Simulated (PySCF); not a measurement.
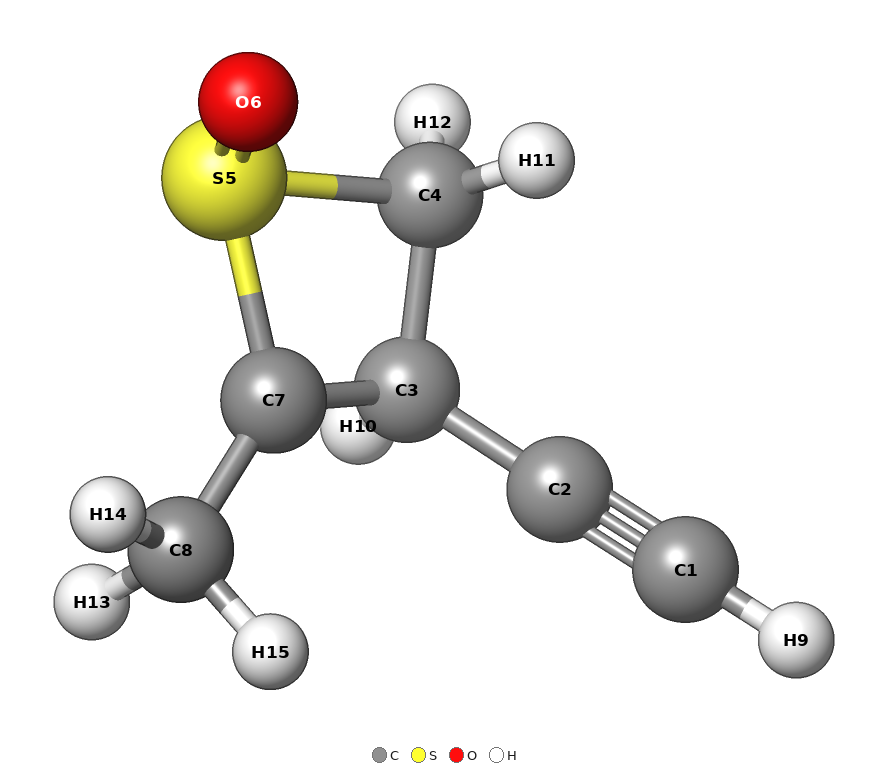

State: neutral, doublet. Computed geometry: GFN2-xTB optimisation. No frequency run is at hand to confirm it as a minimum. Properties computed with UKS B3LYP, pcH-1 on C H O S, non-relativistic (PySCF 2.14.0).

Give the isotropic hyperfine couplings (Fermi-contact term alone) of C1, C2, C3, C4, S5, O6, C7, C8, H9, H10, H11, H12, H13, H14, H15.

```json
{"atom": "C1", "isotope": "13C", "a_iso (MHz)": "4.2"}
{"atom": "C2", "isotope": "13C", "a_iso (MHz)": "67.6"}
{"atom": "C3", "isotope": "13C", "a_iso (MHz)": "−28.7"}
{"atom": "C4", "isotope": "13C", "a_iso (MHz)": "31.5"}
{"atom": "S5", "isotope": "33S", "a_iso (MHz)": "25.1"}
{"atom": "O6", "isotope": "17O", "a_iso (MHz)": "−6.3"}
{"atom": "C7", "isotope": "13C", "a_iso (MHz)": "132.2"}
{"atom": "C8", "isotope": "13C", "a_iso (MHz)": "−22.9"}
{"atom": "H9", "isotope": "1H", "a_iso (MHz)": "1.1"}
{"atom": "H10", "isotope": "1H", "a_iso (MHz)": "102.3"}
{"atom": "H11", "isotope": "1H", "a_iso (MHz)": "−4.7"}
{"atom": "H12", "isotope": "1H", "a_iso (MHz)": "−1.3"}
{"atom": "H13", "isotope": "1H", "a_iso (MHz)": "141.1"}
{"atom": "H14", "isotope": "1H", "a_iso (MHz)": "14.9"}
{"atom": "H15", "isotope": "1H", "a_iso (MHz)": "55.8"}
```

The PySCF run behind this (15 atoms in its input) took 2.2 min (wall time) on one thread of Intel Xeon at 2.7 GHz, with a peak memory of 0.97 GiB. The host was shared, so the time is rough.
